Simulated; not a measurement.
# Ho2C: from a guess to a relaxed structure, part 2 of 3

The task: take a trial cell of Ho2C to zero force and stress.

DFT PBE, scalar-relativistic, plane waves, PAW; 4f electrons in the core of a trivalent norm-conserving potential.

## (3) A loose first relaxation

input.yaml, as its differences from that of step 2:

```diff
@@ -25 +25,6 @@
   eigenvalues: true
+relax:
+  adjacent_minimum: "off"
+  f_tol: 0.04
+  max_steps: 70
+  cell: { stress_tol: 0.4 }
```

Launch:

```
> dft run input.yaml --threads 1 --pin off --max-ram 2560MiB --backend cpu --events-out ev --progress --plain --runs-dir out
```

Log:

```text
Warning: RAYON_NUM_THREADS=1 ignored (pool sized by the plan → 1); use --threads N
Ho: read from a norm-conserving record beside PAW files; such a site has no one-centre terms, and under a hybrid no exact exchange with its core (scaled_semilocal), whatever hamiltonian.pseudopotentials.frozen_core_exchange says
Engine: dft, aarch64-unknown-linux-gnu
Pseudopotentials: kind: paw
Pseudopotential: Ho, nc, valence charge 11, recommended cutoff 680.284656 eV (normal), <dir>
Pseudopotential: C, paw, valence charge 4, recommended cutoff 420 eV (normal), C.paw
Functional definition: PBE
  parameter kappa = 0.804
  parameter beta = 0.06672455060314922
  exchange = pbe_x(kappa = kappa, mu = beta*pi^2/3)
  correlation = pbe_c(beta = beta)
Crystal: 3 atoms, lattice volume = 74.472 Å³
Basis set: ecut = 690 eV, 3049 PW (Γ), exchange–correlation on 54×54×144 points (8 copies of the dense FFT grid, shifted against one another)
Bands: 17, of which v1, the nominal top of the filled ones, is band 13 counted from 1 (12 counted from 0)
Symmetry: 16 space group operations
Space group: P4/mmm (ITA 123), of the structure as read, at distance tolerance 4.2e-5 Å
k-points: 20 of 72
Non-local potential: Ho, projectors of the file, l = 0: 2, l = 1: 2, l = 2: 2, l = 3: 1
Non-local potential: C, projectors of the file, l = 0: 2, l = 1: 2, l = 2: 1
PAW form: soft (Blöchl's): semilocal exchange-correlation on the pseudo side does not see the compensation charge
PAW one-centre angular grid: C, 110 points (default); XC on 64 Gauss nodes
Initial density: superposition of atomic densities (chi_scale 0.1, normalization cell, long waves kept (reshape's long-wave potential 0.54 eV rms))
Initial wavefunctions: pseudopotential atomic-orbital guess
Functional: x = pbe(κ = 0.804, μ = 0.2195149727645171), c = pbe(β = 0.06672455060314922)
SCF iter   1: F=—  HF=-2653.310972 eV  |F-HF|=—  |Δ(HF+E_count)|=         —  Δρ=1.12e-1  dr2=6.40e1  ethr=3.10e-3  ⟨swp⟩=5.8  Hψ=1736  notcnv=0
preconditioner: auto → Kerker (q_TF=auto, 2.289 Å⁻¹)  [metal: Δε(μ)=0.066 eV  Ē_g=3.933 eV  σ=0.100 eV  W_gap=0.34  n_scr=16 (ndim 8)  ℏωp=13.6 eV  f_vac=0.000  D(μ)=2.37/eV (n_scr^D=16)]
SCF iter   2: F=—  HF=-2648.772762 eV  |F-HF|=—  |Δ(HF+E_count)|=    4.54e0  Δρ=5.58e-2  dr2=2.94e0  ethr=3.10e-3  ⟨swp⟩=3.8  Hψ=839  notcnv=0  defer=1
SCF iter   3: F=—  HF=-2648.294429 eV  |F-HF|=—  |Δ(HF+E_count)|=   4.78e-1  Δρ=2.76e-2  dr2=2.25e0  ethr=3.10e-3  ⟨swp⟩=2.5  Hψ=692  notcnv=0
SCF iter   4: F=—  HF=-2647.998052 eV  |F-HF|=—  |Δ(HF+E_count)|=   2.96e-1  Δρ=1.03e-2  dr2=1.86e-1  ethr=3.10e-3  ⟨swp⟩=2.6  Hψ=676  notcnv=0
SCF iter   5: F=—  HF=-2647.969750 eV  |F-HF|=—  |Δ(HF+E_count)|=   2.83e-2  Δρ=8.07e-3  dr2=5.45e-2  ethr=7.16e-4  ⟨swp⟩=2.5  Hψ=472  notcnv=0
SCF iter   6: F=—  HF=-2647.961828 eV  |F-HF|=—  |Δ(HF+E_count)|=   7.92e-3  Δρ=1.85e-3  dr2=5.65e-3  ethr=2.10e-4  ⟨swp⟩=2.0  Hψ=535  notcnv=0
SCF iter   7: F=—  HF=-2647.961945 eV  |F-HF|=—  |Δ(HF+E_count)|=   1.17e-4  Δρ=1.06e-3  dr2=6.58e-4  ethr=2.17e-5  ⟨swp⟩=2.0  Hψ=517  notcnv=0
SCF iter   8: F=—  HF=-2647.961871 eV  |F-HF|=—  |Δ(HF+E_count)|=   7.42e-5  Δρ=5.18e-4  dr2=3.11e-4  ethr=2.53e-6  ⟨swp⟩=2.3  Hψ=539  notcnv=0
SCF iter   9: F=—  HF=-2647.961834 eV  |F-HF|=—  |Δ(HF+E_count)|=   3.62e-5  Δρ=7.39e-5  dr2=1.25e-5  ethr=1.20e-6  ⟨swp⟩=1.6  Hψ=362  notcnv=0
SCF iter  10: F=—  HF=-2647.961849 eV  |F-HF|=—  |Δ(HF+E_count)|=   1.46e-5  Δρ=2.48e-5  dr2=8.63e-7  ethr=4.81e-8  ⟨swp⟩=2.0  Hψ=516  notcnv=0
SCF iter  11: F=-2647.961849 eV  HF=-2647.961849 eV  |F-HF|=3.46e-9  |Δ(HF+E_count)|=   3.53e-8  Δρ=4.26e-6  dr2=1.20e-8  ethr=3.85e-10  ⟨swp⟩=5.7  Hψ=1932  notcnv=0
SCF 1 converged in 11 iterations: F = -2647.961849 eV  dr2 = 1.20e-8
relax step   1: F+E_penalty+E_count = -2647.96184901 eV  Δ(F+E_penalty+E_count) = +0.000e0 eV  max|allowed force component| = 3.383e0 eV/Å  Δτ_max = 0.0000 Å  P = -0.369 GPa  Ω = 74.472 Å³  (11 SCF iters, dr2 threshold 1.00e-7 eV, accepted)
Crystal: 3 atoms, lattice volume = 74.583 Å³
Basis set: ecut = 690 eV, 3073 PW (Γ), exchange–correlation on 54×54×144 points (8 copies of the dense FFT grid, shifted against one another)
Initial density: handed on by an earlier stage of this run
Initial wavefunctions: those handed on with the density
SCF iter   1: F=—  HF=-2649.653463 eV  |F-HF|=—  |Δ(HF+E_count)|=         —  Δρ=6.04e-2  dr2=1.13e1  ethr=3.10e-3  ⟨swp⟩=8.7  Hψ=1902  notcnv=0
preconditioner: auto → Kerker (q_TF=auto, 2.289 Å⁻¹)  [metal: Δε(μ)=0.026 eV  Ē_g=4.464 eV  σ=0.100 eV  W_gap=0.15  n_scr=16 (ndim 8)  ℏωp=13.6 eV  f_vac=0.000  D(μ)=3.68/eV (n_scr^D=38)]
SCF iter   2: F=—  HF=-2648.967490 eV  |F-HF|=—  |Δ(HF+E_count)|=   6.86e-1  Δρ=2.12e-2  dr2=1.65e0  ethr=3.10e-3  ⟨swp⟩=2.5  Hψ=650  notcnv=0
SCF iter   3: F=—  HF=-2648.830244 eV  |F-HF|=—  |Δ(HF+E_count)|=   1.37e-1  Δρ=6.08e-3  dr2=6.89e-2  ethr=3.10e-3  ⟨swp⟩=2.4  Hψ=425  notcnv=0
SCF iter   4: F=—  HF=-2648.814681 eV  |F-HF|=—  |Δ(HF+E_count)|=   1.56e-2  Δρ=1.45e-3  dr2=2.21e-3  ethr=2.65e-4  ⟨swp⟩=2.2  Hψ=735  notcnv=0
SCF iter   5: F=—  HF=-2648.814670 eV  |F-HF|=—  |Δ(HF+E_count)|=   1.15e-5  Δρ=5.77e-4  dr2=2.09e-4  ethr=8.49e-6  ⟨swp⟩=1.9  Hψ=412  notcnv=0
SCF iter   6: F=—  HF=-2648.814670 eV  |F-HF|=—  |Δ(HF+E_count)|=   6.34e-9  Δρ=1.15e-4  dr2=1.68e-5  ethr=8.03e-7  ⟨swp⟩=2.6  Hψ=607  notcnv=0
SCF iter   7: F=—  HF=-2648.814668 eV  |F-HF|=—  |Δ(HF+E_count)|=   1.35e-6  Δρ=3.34e-5  dr2=9.79e-7  ethr=6.48e-8  ⟨swp⟩=2.3  Hψ=499  notcnv=0
SCF iter   8: F=-2648.814668 eV  HF=-2648.814668 eV  |F-HF|=3.19e-8  |Δ(HF+E_count)|=   2.14e-7  Δρ=1.01e-5  dr2=1.03e-7  ethr=1.15e-9  ⟨swp⟩=7.8  Hψ=1915  notcnv=0
SCF 2 converged in 8 iterations: F = -2648.814668 eV  dr2 = 1.03e-7
relax step   2: F+E_penalty+E_count = -2648.81466844 eV  Δ(F+E_penalty+E_count) = -8.528e-1 eV  max|allowed force component| = 8.145e-1 eV/Å  Δτ_max = 0.1950 Å  P = +2.402 GPa  Ω = 74.583 Å³  energy of the carried Pulay correction = -5.106e-6 eV  (8 SCF iters, dr2 threshold 3.00e-7 eV, accepted)
Crystal: 3 atoms, lattice volume = 80.358 Å³
Basis set: ecut = 690 eV, 3297 PW (Γ), exchange–correlation on 54×54×144 points (8 copies of the dense FFT grid, shifted against one another)
SCF iter   1: F=—  HF=-2649.224113 eV  |F-HF|=—  |Δ(HF+E_count)|=         —  Δρ=3.04e-2  dr2=3.54e0  ethr=3.10e-3  ⟨swp⟩=8.6  Hψ=1988  notcnv=0
preconditioner: auto → Kerker (q_TF=auto, 2.261 Å⁻¹)  [metal: Δε(μ)=0.043 eV  Ē_g=4.130 eV  σ=0.100 eV  W_gap=0.23  n_scr=16 (ndim 8)  ℏωp=13.1 eV  f_vac=0.000  D(μ)=3.04/eV (n_scr^D=26)]
SCF iter   2: F=—  HF=-2649.006492 eV  |F-HF|=—  |Δ(HF+E_count)|=   2.18e-1  Δρ=8.52e-3  dr2=4.10e-1  ethr=3.10e-3  ⟨swp⟩=1.6  Hψ=512  notcnv=0
SCF iter   3: F=—  HF=-2648.974146 eV  |F-HF|=—  |Δ(HF+E_count)|=   3.23e-2  Δρ=2.78e-3  dr2=4.03e-2  ethr=1.58e-3  ⟨swp⟩=1.6  Hψ=364  notcnv=0
SCF iter   4: F=—  HF=-2648.969097 eV  |F-HF|=—  |Δ(HF+E_count)|=   5.05e-3  Δρ=1.48e-3  dr2=4.06e-3  ethr=1.55e-4  ⟨swp⟩=2.0  Hψ=517  notcnv=0
SCF iter   5: F=—  HF=-2648.968878 eV  |F-HF|=—  |Δ(HF+E_count)|=   2.19e-4  Δρ=3.09e-4  dr2=3.26e-4  ethr=1.56e-5  ⟨swp⟩=1.9  Hψ=469  notcnv=0
SCF iter   6: F=—  HF=-2648.968877 eV  |F-HF|=—  |Δ(HF+E_count)|=   6.45e-7  Δρ=1.35e-4  dr2=4.21e-5  ethr=1.25e-6  ⟨swp⟩=2.0  Hψ=484  notcnv=0
SCF iter   7: F=—  HF=-2648.968871 eV  |F-HF|=—  |Δ(HF+E_count)|=   5.78e-6  Δρ=3.75e-5  dr2=2.00e-6  ethr=1.62e-7  ⟨swp⟩=2.0  Hψ=448  notcnv=0
SCF iter   8: F=-2648.968872 eV  HF=-2648.968872 eV  |F-HF|=4.32e-8  |Δ(HF+E_count)|=   6.11e-7  Δρ=1.00e-5  dr2=8.40e-8  ethr=1.15e-9  ⟨swp⟩=8.2  Hψ=2000  notcnv=0
SCF 3 converged in 8 iterations: F = -2648.968872 eV  dr2 = 8.40e-8
relax step   3: F+E_penalty+E_count = -2648.96887189 eV  Δ(F+E_penalty+E_count) = -1.542e-1 eV  max|allowed force component| = 2.802e-1 eV/Å  Δτ_max = 0.0804 Å  P = +1.003 GPa  Ω = 80.358 Å³  energy of the carried Pulay correction = -2.621e-4 eV  (8 SCF iters, dr2 threshold 3.00e-7 eV, accepted)
Crystal: 3 atoms, lattice volume = 84.991 Å³
Basis set: ecut = 690 eV, 3437 PW (Γ), exchange–correlation on 54×54×144 points (8 copies of the dense FFT grid, shifted against one another)
SCF iter   1: F=—  HF=-2649.151892 eV  |F-HF|=—  |Δ(HF+E_count)|=         —  Δρ=2.47e-2  dr2=2.27e0  ethr=3.10e-3  ⟨swp⟩=8.8  Hψ=1983  notcnv=0
preconditioner: auto → none  [insulator: Δε(μ)=0.148 eV  Ē_g=4.029 eV  σ=0.100 eV  W_gap=0.55  n_scr=16 (ndim 8)  ℏωp=12.7 eV  f_vac=0.000  D(μ)=2.51/eV (n_scr^D=16)  ε∞_Penn≈11.0]
SCF iter   2: F=—  HF=-2649.256986 eV  |F-HF|=—  |Δ(HF+E_count)|=   1.05e-1  Δρ=1.87e-2  dr2=2.39e0  ethr=3.10e-3  ⟨swp⟩=3.0  Hψ=687  notcnv=0
SCF iter   3: F=—  HF=-2649.023807 eV  |F-HF|=—  |Δ(HF+E_count)|=   2.33e-1  Δρ=8.46e-3  dr2=3.91e-1  ethr=3.10e-3  ⟨swp⟩=2.4  Hψ=496  notcnv=0  defer=1
SCF iter   4: F=—  HF=-2648.996269 eV  |F-HF|=—  |Δ(HF+E_count)|=   2.75e-2  Δρ=3.29e-3  dr2=3.94e-2  ethr=1.50e-3  ⟨swp⟩=1.8  Hψ=499  notcnv=0
SCF iter   5: F=—  HF=-2648.994941 eV  |F-HF|=—  |Δ(HF+E_count)|=   1.33e-3  Δρ=1.12e-3  dr2=6.49e-3  ethr=1.52e-4  ⟨swp⟩=1.9  Hψ=453  notcnv=0
SCF iter   6: F=—  HF=-2648.994568 eV  |F-HF|=—  |Δ(HF+E_count)|=   3.73e-4  Δρ=2.42e-4  dr2=1.88e-4  ethr=2.50e-5  ⟨swp⟩=1.8  Hψ=397  notcnv=0
SCF iter   7: F=—  HF=-2648.994548 eV  |F-HF|=—  |Δ(HF+E_count)|=   2.02e-5  Δρ=8.71e-5  dr2=6.09e-6  ethr=7.24e-7  ⟨swp⟩=2.1  Hψ=455  notcnv=0
SCF iter   8: F=—  HF=-2648.994549 eV  |F-HF|=—  |Δ(HF+E_count)|=   1.46e-6  Δρ=2.87e-5  dr2=9.96e-7  ethr=2.34e-8  ⟨swp⟩=2.2  Hψ=492  notcnv=0
SCF iter   9: F=-2648.994549 eV  HF=-2648.994549 eV  |F-HF|=2.25e-7  |Δ(HF+E_count)|=   6.02e-8  Δρ=1.07e-5  dr2=2.61e-7  ethr=1.15e-9  ⟨swp⟩=7.7  Hψ=1825  notcnv=0
SCF 4 converged in 9 iterations: F = -2648.994549 eV  dr2 = 2.61e-7
relax step   4: F+E_penalty+E_count = -2648.99454879 eV  Δ(F+E_penalty+E_count) = -2.568e-2 eV  max|allowed force component| = 1.322e-1 eV/Å  Δτ_max = 0.0499 Å  P = +0.401 GPa  Ω = 84.991 Å³  energy of the carried Pulay correction = -4.549e-4 eV  (9 SCF iters, dr2 threshold 3.00e-7 eV, accepted)
Crystal: 3 atoms, lattice volume = 85.654 Å³
Basis set: ecut = 690 eV, 3481 PW (Γ), exchange–correlation on 54×54×144 points (8 copies of the dense FFT grid, shifted against one another)
iter 1 solved again at ethr=1.50e-4 eV; its pass at ethr=3.10e-3 eV (dr2=3.90e-2 eV) is discarded
SCF iter   1: F=—  HF=-2648.998791 eV  |F-HF|=—  |Δ(HF+E_count)|=         —  Δρ=3.44e-3  dr2=3.87e-2  ethr=1.50e-4  ⟨swp⟩=1.0  Hψ=1987  notcnv=0
preconditioner: auto → Kerker (q_TF=auto, 2.237 Å⁻¹)  [metal: Δε(μ)=0.053 eV  Ē_g=3.816 eV  σ=0.100 eV  W_gap=0.28  n_scr=16 (ndim 8)  ℏωp=12.7 eV  f_vac=0.000  D(μ)=4.39/eV (n_scr^D=38)]
SCF iter   2: F=—  HF=-2648.996200 eV  |F-HF|=—  |Δ(HF+E_count)|=   2.59e-3  Δρ=1.04e-3  dr2=2.85e-3  ethr=1.49e-4  ⟨swp⟩=1.0  Hψ=340  notcnv=0
SCF iter   3: F=—  HF=-2648.995941 eV  |F-HF|=—  |Δ(HF+E_count)|=   2.58e-4  Δρ=3.06e-4  dr2=1.14e-4  ethr=1.10e-5  ⟨swp⟩=2.4  Hψ=498  notcnv=0
SCF iter   4: F=—  HF=-2648.995906 eV  |F-HF|=—  |Δ(HF+E_count)|=   3.54e-5  Δρ=2.23e-4  dr2=9.35e-5  ethr=4.38e-7  ⟨swp⟩=2.6  Hψ=592  notcnv=0
SCF iter   5: F=—  HF=-2648.995900 eV  |F-HF|=—  |Δ(HF+E_count)|=   5.75e-6  Δρ=6.74e-5  dr2=3.64e-6  ethr=3.60e-7  ⟨swp⟩=1.0  Hψ=340  notcnv=0
SCF iter   6: F=-2648.995900 eV  HF=-2648.995900 eV  |F-HF|=1.46e-7  |Δ(HF+E_count)|=   1.74e-7  Δρ=1.38e-5  dr2=2.46e-7  ethr=1.15e-9  ⟨swp⟩=6.3  Hψ=2047  notcnv=0
SCF 5 converged in 6 iterations: F = -2648.995900 eV  dr2 = 2.46e-7
relax step   5: F+E_penalty+E_count = -2648.99589990 eV  Δ(F+E_penalty+E_count) = -1.351e-3 eV  max|allowed force component| = 8.449e-3 eV/Å  Δτ_max = 0.0066 Å  P = -0.124 GPa  Ω = 85.654 Å³  energy of the carried Pulay correction = -4.816e-4 eV  (6 SCF iters, dr2 threshold 3.00e-7 eV, accepted)
Crystal: 3 atoms, lattice volume = 85.588 Å³
iter 1 solved again at ethr=2.32e-5 eV; its pass at ethr=3.10e-3 eV (dr2=6.04e-3 eV) is discarded
SCF iter   1: F=—  HF=-2648.997197 eV  |F-HF|=—  |Δ(HF+E_count)|=         —  Δρ=1.55e-3  dr2=6.42e-3  ethr=2.32e-5  ⟨swp⟩=2.7  Hψ=2292  notcnv=0
preconditioner: auto → Kerker (q_TF=auto, 2.237 Å⁻¹)  [metal: Δε(μ)=0.045 eV  Ē_g=3.829 eV  σ=0.100 eV  W_gap=0.24  n_scr=16 (ndim 8)  ℏωp=12.7 eV  f_vac=0.000  D(μ)=5.63/eV (n_scr^D=56)]
SCF iter   2: F=—  HF=-2648.996680 eV  |F-HF|=—  |Δ(HF+E_count)|=   5.17e-4  Δρ=4.71e-4  dr2=4.18e-4  ethr=2.32e-5  ⟨swp⟩=1.0  Hψ=340  notcnv=0
SCF iter   3: F=—  HF=-2648.996598 eV  |F-HF|=—  |Δ(HF+E_count)|=   8.24e-5  Δρ=1.91e-4  dr2=7.21e-5  ethr=1.61e-6  ⟨swp⟩=1.9  Hψ=401  notcnv=0
SCF iter   4: F=—  HF=-2648.996569 eV  |F-HF|=—  |Δ(HF+E_count)|=   2.81e-5  Δρ=5.58e-5  dr2=8.35e-6  ethr=2.77e-7  ⟨swp⟩=2.1  Hψ=481  notcnv=0
iter 5 did not close the SCF: its close was put off for the readings that it lacked (scf_convergence_deferred on its scf_iter line)
SCF iter   5: F=-2648.996569 eV  HF=-2648.996569 eV  |F-HF|=9.46e-9  |Δ(HF+E_count)|=   2.99e-7  Δρ=1.19e-5  dr2=1.00e-7  ethr=3.21e-8  ⟨swp⟩=1.9  Hψ=463  notcnv=0
SCF iter   6: F=-2648.996569 eV  HF=-2648.996569 eV  |F-HF|=7.20e-8  |Δ(HF+E_count)|=   5.27e-8  Δρ=5.74e-6  dr2=8.43e-8  ethr=3.85e-10  ⟨swp⟩=3.8  Hψ=1611  notcnv=0
SCF 6 converged in 6 iterations: F = -2648.996569 eV  dr2 = 8.43e-8
relax step   6: F+E_penalty+E_count = -2648.99656910 eV  Δ(F+E_penalty+E_count) = -6.692e-4 eV  max|allowed force component| = 6.058e-3 eV/Å  Δτ_max = 0.0042 Å  P = +0.014 GPa  Ω = 85.588 Å³  energy of the carried Pulay correction = -4.789e-4 eV  (6 SCF iters, dr2 threshold 3.00e-7 eV, accepted)
Basis set: ecut = 690 eV, 3481 PW (Γ), exchange–correlation on 60×60×144 points (8 copies of the dense FFT grid, shifted against one another)
Initial wavefunctions: pseudopotential atomic-orbital guess (no wavefunctions were taken with the density)
iter 1 solved again at ethr=3.37e-7 eV; its pass at ethr=3.10e-3 eV (dr2=8.77e-5 eV) is discarded
SCF iter   1: F=—  HF=-2648.999071 eV  |F-HF|=—  |Δ(HF+E_count)|=         —  Δρ=1.99e-4  dr2=2.52e-6  ethr=3.37e-7  ⟨swp⟩=4.0  Hψ=2767  notcnv=0
preconditioner: auto → Kerker (q_TF=auto, 2.237 Å⁻¹)  [metal: Δε(μ)=0.037 eV  Ē_g=3.834 eV  σ=0.100 eV  W_gap=0.20  n_scr=16 (ndim 8)  ℏωp=12.7 eV  f_vac=0.000  D(μ)=5.34/eV (n_scr^D=56)]
SCF iter   2: F=—  HF=-2648.999101 eV  |F-HF|=—  |Δ(HF+E_count)|=   2.90e-5  Δρ=1.03e-4  dr2=6.45e-7  ethr=9.69e-9  ⟨swp⟩=2.2  Hψ=551  notcnv=0
SCF iter   3: F=—  HF=-2648.999103 eV  |F-HF|=—  |Δ(HF+E_count)|=   2.45e-6  Δρ=4.27e-6  dr2=1.19e-8  ethr=2.48e-9  ⟨swp⟩=2.1  Hψ=568  notcnv=0
iter 4 did not close the SCF: its close was put off for the readings that it lacked (scf_convergence_deferred on its scf_iter line)
SCF iter   4: F=-2648.999103 eV  HF=-2648.999103 eV  |F-HF|=6.68e-11  |Δ(HF+E_count)|=   2.41e-9  Δρ=1.11e-6  dr2=8.45e-10  ethr=4.58e-11  ⟨swp⟩=2.4  Hψ=586  notcnv=0
iter 5 did not close the SCF: its close was put off for the readings that it lacked (scf_convergence_deferred on its scf_iter line)
SCF iter   5: F=-2648.999103 eV  HF=-2648.999103 eV  |F-HF|=1.75e-10  |Δ(HF+E_count)|=  1.55e-10  Δρ=3.17e-7  dr2=2.66e-10  ethr=3.25e-12  ⟨swp⟩=2.9  Hψ=643  notcnv=0
SCF iter   6: F=-2648.999103 eV  HF=-2648.999103 eV  |F-HF|=7.73e-12  |Δ(HF+E_count)|=  1.36e-12  Δρ=1.37e-7  dr2=2.80e-11  ethr=1.02e-12  ⟨swp⟩=3.4  Hψ=1361  notcnv=0
SCF 7 converged in 6 iterations: F = -2648.999103 eV  dr2 = 2.80e-11
relax step   7: F+E_penalty+E_count = -2648.99910296 eV  Δ(F+E_penalty+E_count) = -2.534e-3 eV  max|allowed force component| = 5.529e-3 eV/Å  Δτ_max = 0.0000 Å  P = +0.089 GPa  Ω = 85.588 Å³  stress off target by 1.74e-1 GPa  SCF on the basis re-selected at this cell (its energy is not comparable with the rows above)  (6 SCF iters)
basis re-selected at this cell: Δ(F+E_penalty+E_count) = -2.534e-3 eV, ΔP = +0.074 GPa vs the last step (what re-selecting the basis moved, of the pressure what is left beyond the Pulay correction that the steps carried, after the strain that the cell walked since its last selection, with what the two solves' SCF thresholds leave and, on support functions, any second-order correction that the steps lacked; it is no measure of the basis error at this ecutwfc). The dense FFT grid was sized anew with the basis: this SCF ran on 30×30×72 points, the steps before it on 27×27×72, so part of this shift can come from that change (see relax.cell in the input reference). This SCF's stress stands 1.74e-1 GPa from its target on what of the cell is left free (relax.cell.stress_tol is 4.00e-1 GPa) and its largest allowed force component is 5.53e-3 eV/Å (relax.f_tol is 4.00e-2 eV/Å): within both
SCF converged after 6 iterations
Free energy (F): -2648.999103 eV
Harris-Foulkes:  -2648.999103 eV  (|F-HF|=7.73e-12)
Internal energy: -2648.972416 eV  (E = F + TS)
E sigma→0 (E₀):  -2648.985759 eV
Entropy (-TS):   -0.026687 eV (-8.896 meV/atom)
Fermi energy:    7.193196 eV
--- Per-component energies (eV) ---
  E_band       = -322.711536
  E_kinetic    = 671.822574
  E_local      = -1495.744831  (includes V_loc(G=0)·N_el)
  E_nonlocal   = 57.158331
  E_hartree    = 455.864863
  E_xc         = -647.759081
  E_vxc        = -462.600749  (∫ρ·V_xc dr)
  E_paw        = -98.001167  (= ΣΔE_a)
  E_vpaw       = -5.076537  (= ΣTr[D̂ρ^β])
  E_aug_tail   = 0.000001  (compensation charges beyond the density's cutoff)
  E_ewald      = -1592.313104
  E_smearing   = -0.026687  (= −TS)
  E_closure    = -0.000000  (closes the sum)
  Σ components = -2648.999103   (vs F -2648.999103, Δ=0.00e0)
--- Forces (eV/Å), atoms counted from 1 ---
  atom   1  Ho     0.00000000     0.00000000     0.00552903
  atom   2  Ho     0.00000000     0.00000000    -0.00552903
  atom   3  C      0.00000000     0.00000000     0.00000000
  max |Σ_I F_I| component: 2.47e-32 eV/Å
--- Stress (GPa, compression-positive) ---
        0.174436       0.000000       0.000000
        0.000000       0.174436       0.000000
        0.000000       0.000000      -0.083327
  P = ⅓ Tr σ = 0.0885 GPa (0.885 kbar)
--- Band table (eV; the first three rows and the last of 20) ---
  k-point 0: bands = ["-41.8707", "-41.8586", "-16.8064", "-16.5419", "-16.5209", "-16.5209", "-16.5000", "-16.5000", "-1.6795", "3.6838", "4.6177", "6.1915", "7.1077", "7.2767", "7.4700", "8.0464", "8.0464"]
  k-point 1: bands = ["-41.8705", "-41.8589", "-16.7663", "-16.5850", "-16.5187", "-16.5187", "-16.5023", "-16.5023", "-1.5488", "3.0511", "4.9179", "5.7990", "7.1581", "7.4109", "8.1492", "8.1492", "8.2293"]
  k-point 2: bands = ["-41.8614", "-41.8494", "-16.7870", "-16.6797", "-16.6556", "-16.5264", "-16.5075", "-16.4869", "-1.5202", "4.1625", "5.1466", "6.3355", "6.5680", "7.3767", "7.9372", "8.1310", "8.3127"]
  k-point 19: bands = ["-41.7963", "-41.7853", "-17.0454", "-17.0454", "-17.0219", "-17.0219", "-16.6226", "-16.4550", "-0.2847", "5.8070", "5.8070", "5.8407", "6.0280", "6.4847", "7.8501", "7.8501", "11.9778"]
--- Relaxed structure (6 steps of the walk, 6 accepted, 1 SCFs on fresh bases) ---
  F+E_penalty+E_count = -2648.99910296 eV   max|allowed force component| = 5.529e-3 eV/Å   (the final SCF, on the basis selected at the relaxed cell)
  cell:  # Å, volume = 85.5879 Å³
    - [3.3065599210738856, -6.075233269960076e-34, 0.0]
    - [-6.075233269960076e-34, 3.3065599210738856, 0.0]
    - [0.0, 0.0, 7.828160466364609]
  atoms:
    - { symbol: Ho, position: [-1.875266702914956e-36, 1.9072635586689414e-37, 0.7192320545116916] }
    - { symbol: Ho, position: [-1.9354960784518696e-36, 2.5095573140380813e-37, 0.28076794548830825] }
    - { symbol: C, position: [3.810762781366826e-36, -4.416820872707022e-37, 1.1735704295136582e-18] }
```

Run time: 23 s. Hardware: 1 thread of Arm Neoverse V2, shared host; peak memory 0.35 GiB.

The steps of the relaxation:

```
step  E - E(step 1) (eV/cell)  largest force component (eV/Å)  pressure (GPa)  volume (Å³)
   1                   0.0000                          3.3832           -0.37        74.47
   2                  -0.8528                          0.8145            2.40        74.58
   3                  -1.0070                          0.2802            1.00        80.36
   4                  -1.0327                          0.1322            0.40        84.99
   5                  -1.0341                          0.0084           -0.12        85.65
   6                  -1.0347                          0.0061            0.01        85.59
   7                  -1.0373                          0.0055            0.09        85.59
```

Step 1 is the start. Step 7 repeats the geometry before it on a plane-wave basis chosen anew for that cell, so its energy need not be comparable with the rows above.

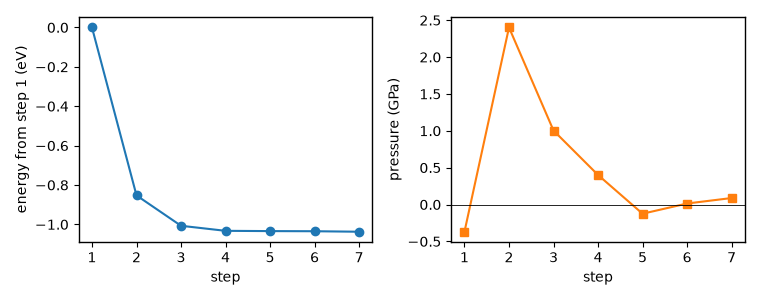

Energy and pressure along the relaxation.

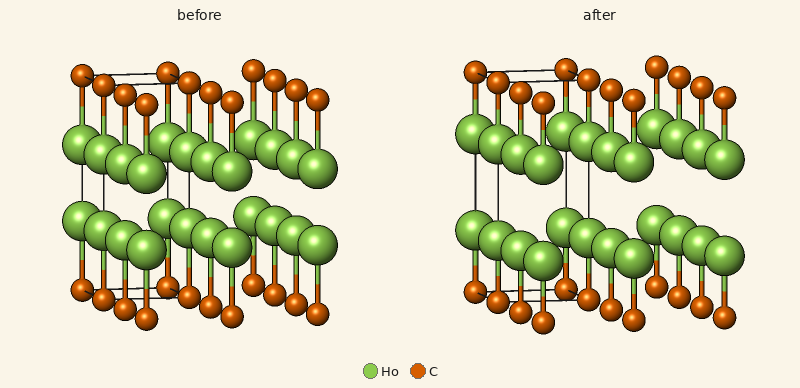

The structure before (left) and after (right) the relaxation, drawn at the same scale.

|  | before | after | change |
| --- | --- | --- | --- |
| a (Å) | 3.123 | 3.307 | +5.9 % |
| b (Å) | 3.123 | 3.307 | +5.9 % |
| c (Å) | 7.637 | 7.828 | +2.5 % |
| volume (Å³/atom) | 24.82 | 28.53 | +14.9 % |
| shortest distance (Å) | 2.459 | 2.198 | -10.6 % |
| space group (0.01 Å) | P4/mmm | P4/mmm | same |

The run keeps the 16 symmetry operations of the start, so it could not have lowered the symmetry.

(Continued in part 3 of 3.)
